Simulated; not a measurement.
# 2H-VSeTe bilayer (AA) in a perpendicular field, part 2 of 3

Aim: how the 2H-VSeTe bilayer (AA) screens a field along its normal, and what the field does to its bands. A positive field points along +c.

Plane-wave DFT, PBE-D4, built-in PAW.

So far. Step 2 (Relaxation): The lattice constant a goes from 3.465 to 3.428 Å.

### Step 3. Atoms held, field 0

A sawtooth potential applies the field, turning back in the middle of the vacuum. With the dipole correction the typed value is the field outside the slab. The induced dipole is small, so the SCF threshold is tight.

The cell differs from the one that the last finished run ended in (c 51.764 → 28.379 Å).

input.yaml reads:

```yaml
crystal:
  lattice:
    - [3.428316631, 0.0, 0.0]
    - [-1.7141583155, 2.9690092946, 0.0]
    - [0.0, 0.0, 28.3789776237]
  atoms:
    - { symbol: Te, position: [0.3333333333, 0.6666666667, 0.3171361604], spin: -0.05 }
    - { symbol: V, position: [0.0, 0.0, 0.3820588834], spin: 0.76 }
    - { symbol: Se, position: [0.3333333333, 0.6666666667, 0.4344092951], spin: -0.02 }
    - { symbol: Te, position: [0.3333333333, 0.6666666667, 0.5651117244], spin: 0.06 }
    - { symbol: V, position: [0.0, 0.0, 0.6299861945], spin: -0.86 }
    - { symbol: Se, position: [0.3333333333, 0.6666666667, 0.6828638396], spin: 0.02 }
magnetization:
  spin_polarized: true
kpoints:
  mp_grid: { grid: [18, 18, 1] }
  band_path:
    path: [[0, 0, 0], [0.5, 0, 0], [0.33333333, 0.33333333, 0], [0, 0, 0]]
    npoints: 16
hamiltonian:
  xc: pbe
  dispersion: d4
scf:
  occupations: { method: fermi_dirac, width: 0.02585 }
  convergence: { dr2_threshold: 1.0e-10 }
efield:
  axis: 3
  dipole_correction: true
  ramp_position: 0.97
  ramp_width: 0.06
  amplitude: 0
output:
  dos: { projected: true, e_range: [-6, 5] }
  bader: true
  write_potential: true
  write_density: true
  volumetric_format: npy
  elf: true
```

Started as:

```bash
$ dft run input.yaml --threads 4 --pin off --max-ram 12288MiB --backend cpu --events-out ev --progress --plain --runs-dir out
```

Numbers of over 12 decimals in the logs are rounded to 6 here.

Output:

```text
[...]
Crystal: 6 atoms, lattice volume = 288.861 Å³
Basis set: ecut = 420 eV, 5639 PW (Γ)
Bands: 56, of which v1, the nominal top of the filled ones, is band 45 counted from 1 (44 counted from 0)
Symmetry: 6 space group operations
k-points: 37 of 324 (time reversal used)
[...]
Starting moments: Σ|m| = 1.77 μB on 6 of 6 sites
[...]
SCF iter   1: F=—  HF=-30726.778021 eV  |F-HF|=—  |Δ(HF+E_count)|=         —  Δρ=1.27e-2 (↑1.23e-2 ↓1.27e-2)  dr2=3.18e0  dr2_m=9.19e-2  M=-0.042 μB ∫|m|=1.309 μB  β_m=0.54  ethr=3.10e-3  p=-0.000 e·Å  D=-2.32e-8 V/Å  ΔV_dip=0.00 eV  dr2_dipole=1.51e-2  V_vac-E_F(+/−)=5.86/5.86 eV  ⟨swp⟩=10.8  Hψ=17984  notcnv=0
[...]
efield: sawtooth ramp at fractional position 0.9700 (set: `efield.ramp_position`, or a place that a band, a saddle search or an elastic batch's reference lends), width 0.0600; the density the first Hamiltonian is built on has a dipole p = -0.000 e·Å; the dipole correction subtracts the counter field D = -2.32e-8 V/Å, which shifts the + side's vacuum level by +0.00 eV against the − side's; the planar-averaged density in the ramp window peaks in size at 2.4e-6 e/Å³
[...]
SCF iter   2: F=—  HF=-30727.008926 eV  |F-HF|=—  |Δ(HF+E_count)|=   2.31e-1  Δρ=6.62e-3 (↑6.62e-3 ↓6.57e-3)  dr2=6.11e-1  dr2_m=7.00e-3  M=-0.070 μB ∫|m|=1.533 μB  β_m=0.40  ethr=3.10e-3  p=-0.027 e·Å  D=-1.72e-2 V/Å  ΔV_dip=0.49 eV  dr2_dipole=7.59e-3  V_vac-E_F(+/−)=5.43/4.94 eV  ⟨swp⟩=2.5  Hψ=6237  notcnv=0  defer=168
density mixer auto → msr1: a metal under ldos (density of states about μ 1.13 of a free-electron gas's, 62 screened modes)
SCF iter   3: F=—  HF=-30727.751115 eV  |F-HF|=—  |Δ(HF+E_count)|=   7.42e-1  Δρ=4.82e-3 (↑4.82e-3 ↓4.77e-3)  dr2=6.04e-2  dr2_m=3.98e-2  M=-0.092 μB ∫|m|=1.905 μB  β_m=0.63  ethr=6.79e-4  p=-0.018 e·Å  D=-1.10e-2 V/Å  ΔV_dip=0.31 eV  dr2_dipole=3.84e-4  V_vac-E_F(+/−)=5.10/4.79 eV  ⟨swp⟩=2.9  Hψ=5923  notcnv=0  defer=168
[...]
SCF iter  18: F=-30728.001174 eV  HF=-30728.001174 eV  |F-HF|=6.18e-11  |Δ(HF+E_count)|=  4.73e-11  Δρ=1.38e-8 (↑9.22e-9 ↓1.38e-8)  dr2=2.56e-12  dr2_m=1.70e-13  M=-0.112 μB ∫|m|=2.403 μB  ethr=1.00e-12  p=-0.031 e·Å  D=-1.97e-2 V/Å  ΔV_dip=0.56 eV  dr2_dipole=4.83e-13  V_vac-E_F(+/−)=5.29/4.73 eV  ⟨swp⟩=11.9  Hψ=13176  notcnv=0
SCF 1 converged in 18 iterations: F = -30728.001174 eV  dr2 = 2.56e-12
[...]
NSCF: frozen V_eff on 49 k-points
efield: sawtooth ramp at fractional position 0.9700 (kept from the solve that this one continues, or follows in the run), width 0.0600; the density the first Hamiltonian is built on has a dipole p = -0.031 e·Å; the dipole correction subtracts the counter field D = -1.97e-2 V/Å, which shifts the + side's vacuum level by +0.56 eV against the − side's; the planar-averaged density in the ramp window peaks in size at 2.6e-6 e/Å³
SCF converged after 18 iterations
Magnetization: -0.1118 μB (44.9441 up, 45.0559 down)
Absolute magnetization: 2.4034 μB (∫|ρ↑−ρ↓|, with the PAW one-centre terms)
[...]
Per-site moments (μB) at R_I (Å): [(-0.048441, 1.115458), (0.781360, 1.020881), (-0.014520, 1.020881), (0.057975, 1.115073), (-0.879939, 1.024598), (0.018825, 1.024598)]
Free energy (F): -30728.001174 eV
[...]
Internal energy: -30727.998051 eV  (E = F + TS)
E sigma→0 (E₀):  -30727.999613 eV
Entropy (-TS):   -0.003122 eV (-0.520 meV/atom)
Fermi energy:    2.423618 eV
Dipole field:    D = -0.019696 V/Å  (p = -0.031441 e·Å, saw-weighted, corrected)
Work function:   Φ+ = 5.2920 eV   Φ− = 4.7330 eV
Levels:          The Fermi level and band energies are counted from a zero that moves with the ramp; work functions are not
[...]
--- Band table (eV; the first three rows and the last of 74) ---
  k-point 0 ↑: bands = [... 41 lower, 1.7526, 2.3015, 2.3015, 2.4877, 3.3289, 4.8071, 4.8071, 5.1741, ... 7 higher]
  k-point 1 ↑: bands = [... 41 lower, 1.7165, 2.2022, 2.2616, 2.4961, 3.3129, 4.6631, 4.7930, 5.0462, ... 7 higher]
  k-point 2 ↑: bands = [... 41 lower, 1.6249, 1.9298, 2.1616, 2.4555, 3.2491, 4.3603, 4.6457, 4.7119, ... 7 higher]
  k-point 36 ↓: bands = [... 41 lower, -0.5336, 0.8478, 1.3131, 2.2201, 2.8911, 2.9670, 3.8593, 3.9832, ... 7 higher]
--- Bader charges: 6 sites ---
  site symbol  charge [e]  shift [e]    m [muB]
     0     Te     -0.4545     0.0013    -0.0506
     1      V      1.1363     0.0005     0.8888
     2     Se     -0.7023     0.0008     0.0435
     3     Te     -0.4380     0.0013     0.0580
     4      V      1.1407     0.0006    -1.0011
     5     Se     -0.6821     0.0007    -0.0504
  estimated error of the sums over rays = 7.9e-4 e
```

Elapsed: 96 s, on 4 threads of Arm Neoverse V1, shared host; peak memory 1.6 GiB.

In the SCF lines HF is the Harris–Foulkes energy and dr2 the Hartree energy of the density residual, in eV; the loop may stop once dr2 is under the threshold and the program's other checks hold. Hψ counts applications of the Hamiltonian.

This step gave:

```yaml
energy_at_zero_smearing: -30727.9996 eV
total_moment: -0.1118 μB
site_moments: -0.04844, 0.7814, -0.01452, 0.05797, -0.8799, 0.01883 μB
work_function_upper_face: 5.292 eV
work_function_lower_face: 4.733 eV
dipole_along_the_normal: -0.03144 e·Å
step_between_the_vacuum_levels: 0.5589 eV
```

Running mean over a fixed 2.5 Å (it still follows the layers) of the planar mean; the ramp of the sawtooth is left out. Table of electron's electrostatic potential energy less the Fermi level by z:

```
z (Å)  electron's electrostatic potential energy less the Fermi level (eV)
    4                                                                 4.73
    6                                                                 4.65
    8                                                                0.856
   10                                                                -4.70
   12                                                                -4.78
   14                                                                 2.09
   16                                                                -2.22
   18                                                                -5.94
   20                                                               -0.358
   22                                                                 5.18
   24                                                                 5.29
```

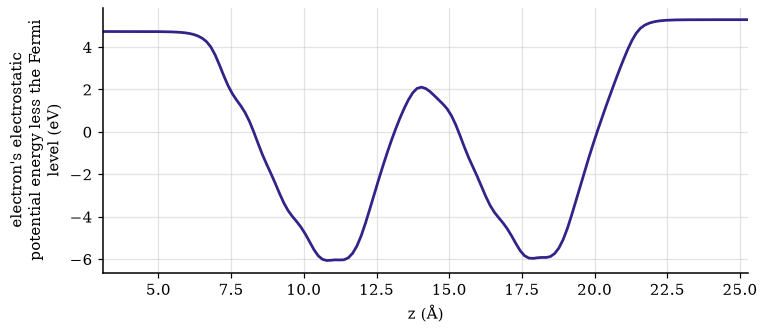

Electron's electrostatic potential energy less the Fermi level, plotted against z.

The density of states has structure finer than the step of the table below, so its rows give means over 0.25 eV, whole bins alone (the curve runs from -6 to 1.99 eV). Peaks (eV: height): total -1.560: 11.3, -1.090: 12.5, 0.920: 11.8, 1.640: 14.4, 1.770: 17.2, 1.880: 13.8, 1.970: 10.9; up -1.640: 5.74, -1.590: 8.00, -1.040: 6.92, -0.490: 6.58, 0.920: 6.30, 1.750: 6.87, 1.880: 9.72; down -1.560: 6.99, -1.150: 7.76, -1.090: 9.94, -0.570: 5.92, 1.640: 9.56, 1.770: 10.6, 1.830: 8.32.

The density of states by energy, zero at the Fermi level; means over each step; values in states/eV a cell:

```
energy (eV)  total     up    down
      -5.75  0.149  0.116  0.0337
      -5.50   1.32  0.631   0.687
      -5.25   2.20   1.11    1.08
      -5.00   2.76   1.42    1.34
      -4.75   3.97   1.97    2.00
      -4.50   5.45   2.73    2.73
      -4.25   5.26   2.44    2.82
      -4.00   4.52   2.58    1.94
      -3.75   4.85   2.43    2.42
      -3.50   4.29   1.73    2.56
      -3.25   5.96   3.00    2.96
      -3.00   3.62   1.94    1.68
      -2.75   3.89   2.00    1.90
      -2.50   4.58   2.28    2.30
      -2.25   5.70   2.79    2.91
      -2.00   5.62   2.90    2.71
      -1.75   5.52   2.60    2.92
      -1.50   7.50   4.10    3.40
      -1.25   4.44   2.22    2.22
      -1.00   8.14   3.80    4.34
      -0.75   4.35   2.04    2.31
      -0.50   6.77   3.33    3.44
      -0.25   3.07   1.49    1.58
       0.00   1.60  0.715   0.884
       0.25   3.46   1.34    2.12
       0.50   3.60   2.33    1.27
       0.75   4.52   2.54    1.98
       1.00   6.42   3.17    3.25
       1.25   2.25   1.09    1.16
       1.50   4.91   1.80    3.12
       1.75   9.92   4.45    5.46
```

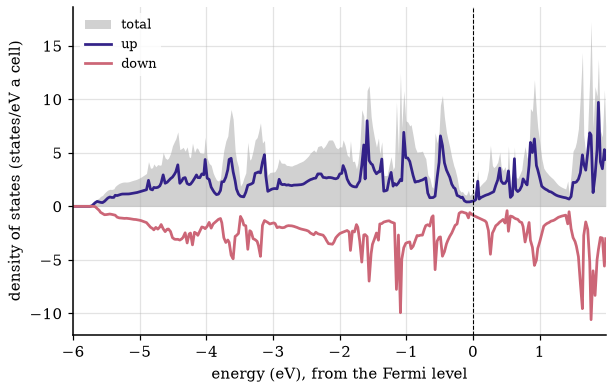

Density of states against energy. Down spins are drawn negative.

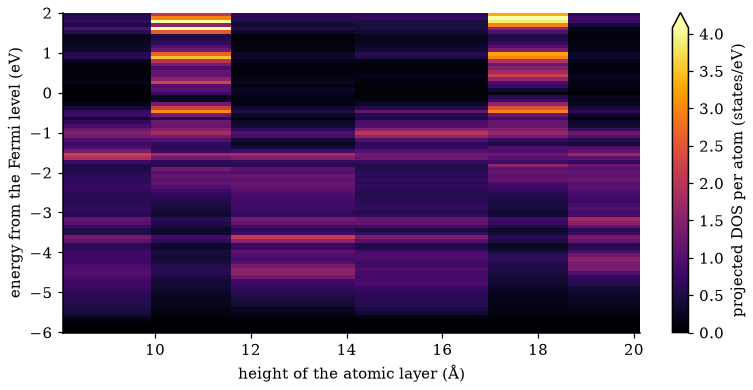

Projected DOS per atom over height of the atomic layer and energy from the Fermi level. Layers: Te V Se Te V Se from below.

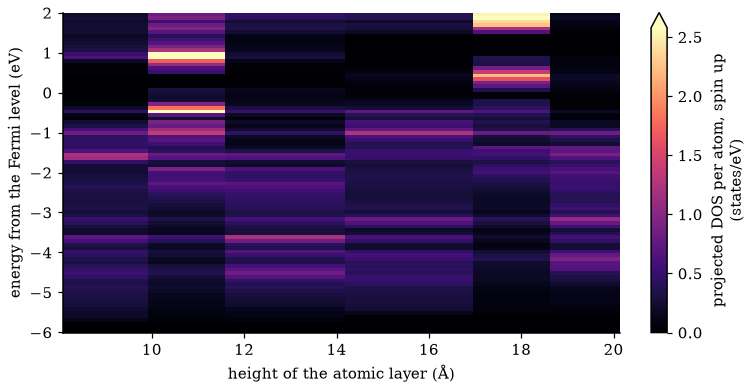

Projected DOS per atom, spin up over height of the atomic layer and energy from the Fermi level. Layers: Te V Se Te V Se from below.

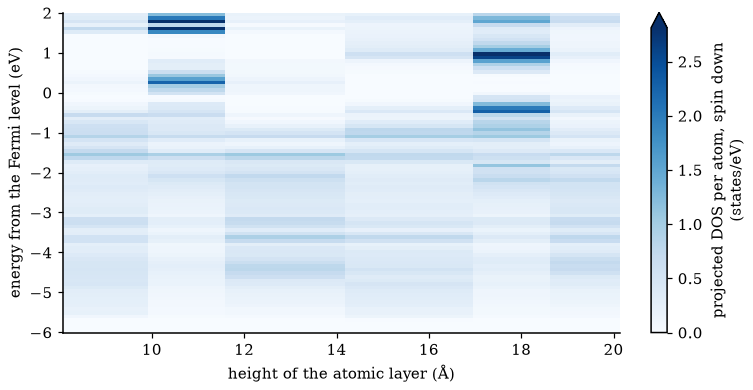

Projected DOS per atom, spin down over height of the atomic layer and energy from the Fermi level. Layers: Te V Se Te V Se from below.

Deep bands are left out, so band numbers here count from the lowest band kept and differ from the log's. Electronic bands along the path, in eV, zero at the Fermi level; # counts the bands kept:

```
point  up #11  up #12  up #13  up #14  down #11  down #12  down #13  down #14
    Γ   -0.12   -0.12    0.06    0.91     -0.22     -0.22     -0.06      0.82
    M   -0.68   -0.67   -0.49    0.06     -0.74     -0.60     -0.55     -0.06
    K   -1.60   -1.06   -0.24    0.45     -1.58     -1.11     -0.20      0.47
    Γ   -0.12   -0.12    0.06    0.91     -0.22     -0.22     -0.06      0.82
```

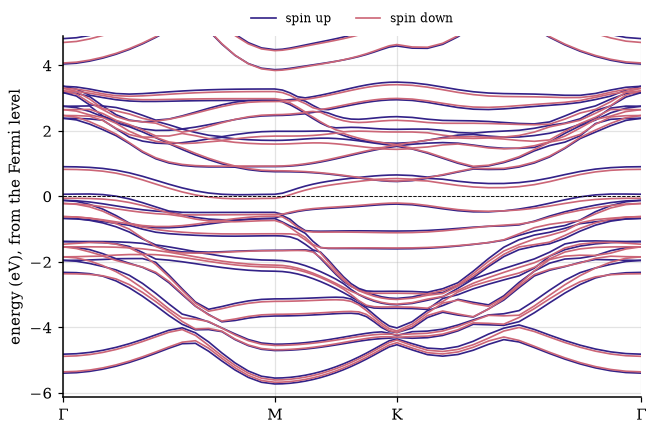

Electronic bands along the path; the two colours are the two spins.

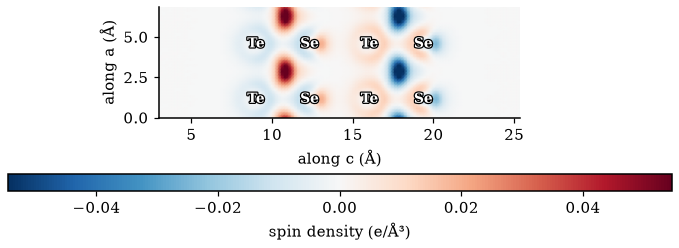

Spin density in the ca plane at fractional y = 0.667, with atoms of Te and Se within 0.2 Å of it. The far vacuum is left out of the map.

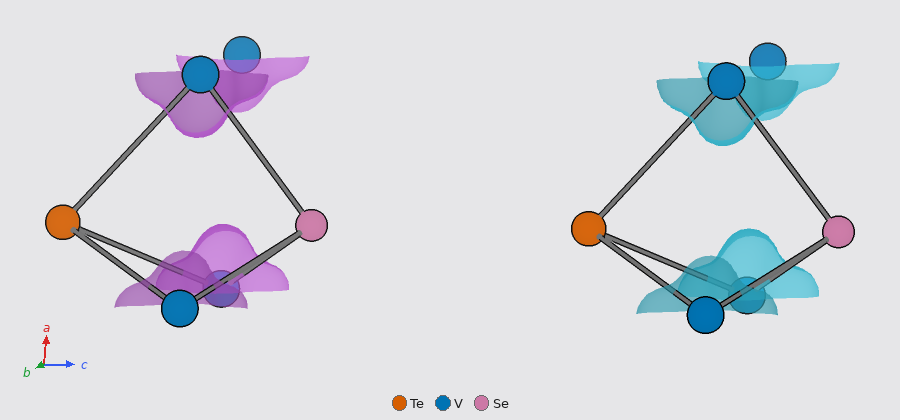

Surfaces of spin density = ±0.12 e/Å³, which hold about 50 % of the integral of its size. The two colours are the two signs. Bonds to atoms that aren't drawn are left out.

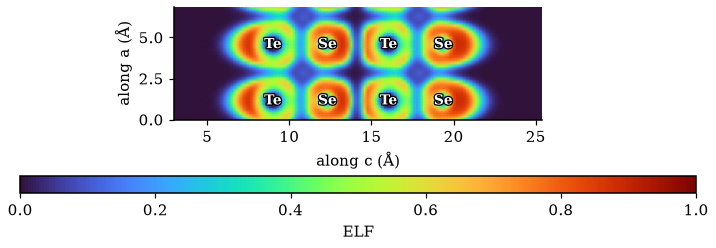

ELF in the ca plane at fractional y = 0.667, with atoms of Te and Se within 0.2 Å of it. It is the smooth field of the valence electrons, not physical close to the nuclei. The far vacuum is left out of the map.

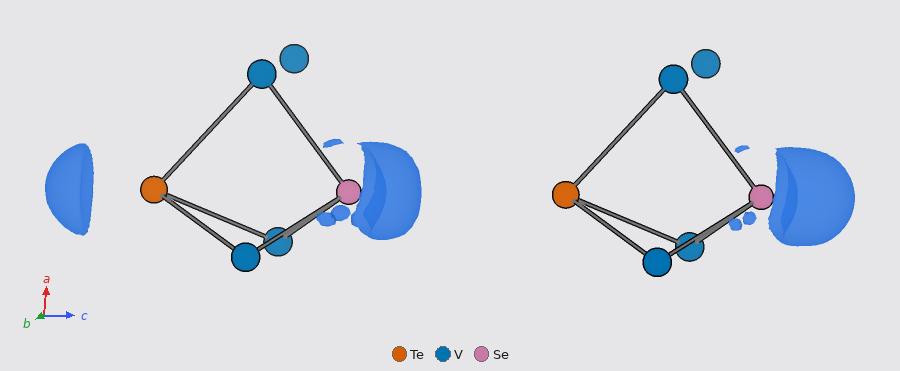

Surface of ELF = 0.8. Bonds to atoms that aren't drawn are left out.

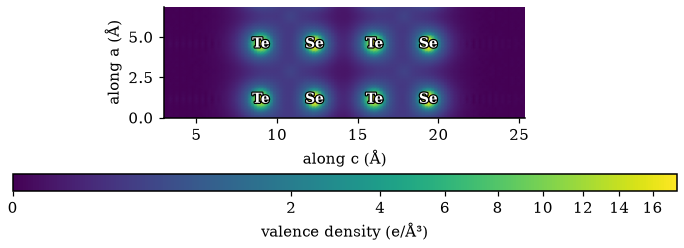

Valence density in the ca plane at fractional y = 0.667, with atoms of Te and Se within 0.2 Å of it. It is the smooth field of the valence electrons, not physical close to the nuclei. The colour scale is stretched toward low values. The far vacuum is left out of the map.

The work function of the upper face is 5.29 eV.

### Step 4. Single point, field 0.1 V/Å

Changes to input.yaml since step 3:

```diff
@@ -28,8 +28,6 @@
   dipole_correction: true
-  ramp_position: 0.97
-  ramp_width: 0.06
-  amplitude: 0
+  ramp_position: 0.9612
+  ramp_width: 0.0712
+  amplitude: 0.1
 output:
-  dos: { projected: true, e_range: [-6, 5] }
-  bader: true
   write_potential: true
@@ -37,2 +35 @@
   volumetric_format: npy
-  elf: true
```

Output:

```text
[...]
Crystal: 6 atoms, lattice volume = 288.861 Å³
Basis set: ecut = 420 eV, 5639 PW (Γ)
Bands: 56, of which v1, the nominal top of the filled ones, is band 45 counted from 1 (44 counted from 0)
Symmetry: 6 space group operations
k-points: 37 of 324 (time reversal used)
[...]
Starting moments: Σ|m| = 1.77 μB on 6 of 6 sites
[...]
k-point 0 ↑: bands = [... 41 lower, 1.7465, 2.3099, 2.3099, 2.4855, 3.3424, 4.8019, 4.8019, 5.1857, ... 7 higher]
  k-point 1 ↑: bands = [... 41 lower, 1.7103, 2.2096, 2.2699, 2.4947, 3.3261, 4.6580, 4.7878, 5.0586, ... 7 higher]
  k-point 2 ↑: bands = [... 41 lower, 1.6184, 1.9368, 2.1699, 2.4538, 3.2614, 4.3554, 4.6332, 4.7063, ... 7 higher]
  k-point 36 ↓: bands = [... 41 lower, -0.5316, 0.8483, 1.3117, 2.2290, 2.9003, 2.9572, 3.8500, 3.9927, ... 7 higher]
[key lines of the parts left out:]
SCF converged after 17 iterations
Magnetization: -0.1144 μB (44.9428 up, 45.0572 down)
Free energy (F): -30728.001621 eV
Fermi energy:    2.422784 eV
Dipole field:    D = 0.025322 V/Å  (p = 0.040423 e·Å, saw-weighted, corrected)
```

It took 78 s on 4 threads; peak memory 1.6 GiB; 5.1 min of CPU time.

The dipole is 0.0404 e·Å, 0.0719 e·Å from its value without field.

### Step 5. Single point, field -0.1 V/Å

Changes to input.yaml since step 4:

```diff
@@ -30,3 +30,3 @@
   ramp_width: 0.0712
-  amplitude: 0.1
+  amplitude: -0.1
 output:
```

Output:

```text
[...]
Crystal: 6 atoms, lattice volume = 288.861 Å³
Basis set: ecut = 420 eV, 5639 PW (Γ)
Bands: 56, of which v1, the nominal top of the filled ones, is band 45 counted from 1 (44 counted from 0)
Symmetry: 6 space group operations
k-points: 37 of 324 (time reversal used)
[...]
Starting moments: Σ|m| = 1.77 μB on 6 of 6 sites
[...]
k-point 0 ↑: bands = [... 41 lower, 1.7621, 2.2953, 2.2953, 2.4932, 3.3164, 4.8157, 4.8157, 5.1648, ... 7 higher]
  k-point 1 ↑: bands = [... 41 lower, 1.7261, 2.1971, 2.2555, 2.5009, 3.3007, 4.6716, 4.8015, 5.0359, ... 7 higher]
  k-point 2 ↑: bands = [... 41 lower, 1.6347, 1.9253, 2.1556, 2.4605, 3.2378, 4.3685, 4.6614, 4.7207, ... 7 higher]
  k-point 36 ↓: bands = [... 41 lower, -0.5320, 0.8498, 1.3183, 2.2149, 2.8857, 2.9800, 3.8718, 3.9772, ... 7 higher]
[key lines of the parts left out:]
SCF converged after 18 iterations
Magnetization: -0.1071 μB (44.9464 up, 45.0536 down)
Free energy (F): -30728.007906 eV
Fermi energy:    2.427586 eV
Dipole field:    D = -0.064641 V/Å  (p = -0.103190 e·Å, saw-weighted, corrected)
```

Run time: 81 s. Hardware: 4 threads; peak memory 1.6 GiB; 5.3 min of CPU time.

The dipole is -0.103 e·Å, -0.0717 e·Å from its value without field.

### Step 6. Single point, field 0.2 V/Å

Changes to input.yaml since step 5:

```diff
@@ -30,3 +30,3 @@
   ramp_width: 0.0712
-  amplitude: -0.1
+  amplitude: 0.2
 output:
```

Output:

```text
[...]
Crystal: 6 atoms, lattice volume = 288.861 Å³
Basis set: ecut = 420 eV, 5639 PW (Γ)
Bands: 56, of which v1, the nominal top of the filled ones, is band 45 counted from 1 (44 counted from 0)
Symmetry: 6 space group operations
k-points: 37 of 324 (time reversal used)
[...]
Starting moments: Σ|m| = 1.77 μB on 6 of 6 sites
[...]
k-point 0 ↑: bands = [... 41 lower, 1.7395, 2.3141, 2.3141, 2.4819, 3.3505, 4.7958, 4.7958, 5.1932, ... 7 higher]
  k-point 1 ↑: bands = [... 41 lower, 1.7032, 2.2132, 2.2742, 2.4917, 3.3339, 4.6520, 4.7817, 5.0668, ... 7 higher]
  k-point 2 ↑: bands = [... 41 lower, 1.6112, 1.9400, 2.1742, 2.4508, 3.2684, 4.3494, 4.6196, 4.6999, ... 7 higher]
  k-point 36 ↓: bands = [... 41 lower, -0.5315, 0.8461, 1.3087, 2.2348, 2.9067, 2.9466, 3.8398, 3.9992, ... 7 higher]
[key lines of the parts left out:]
SCF converged after 16 iterations
Magnetization: -0.1152 μB (44.9424 up, 45.0576 down)
Free energy (F): -30728.009267 eV
Fermi energy:    2.420736 eV
Dipole field:    D = 0.070504 V/Å  (p = 0.112548 e·Å, saw-weighted, corrected)
```

It took 81 s on 4 threads; peak memory 1.6 GiB.

The dipole is 0.113 e·Å, 0.144 e·Å from its value without field.

[end of part 2 of 3]

[Logs are printed without paths, hosts, clocks, repeated set-up lines and the standing remarks that a program may print on its own settings, such as how far it seeks lower states.]

[Hosts, paths, dates, database ids (printed as entryN), source tags and the programs' standing remarks are cut or masked in the printed files.]

[Maps of the electrostatic potential energy from the program leave out the sawtooth potential of an applied field or a dipole correction, so their vacuum need not be flat; planar profiles and work functions include it.]
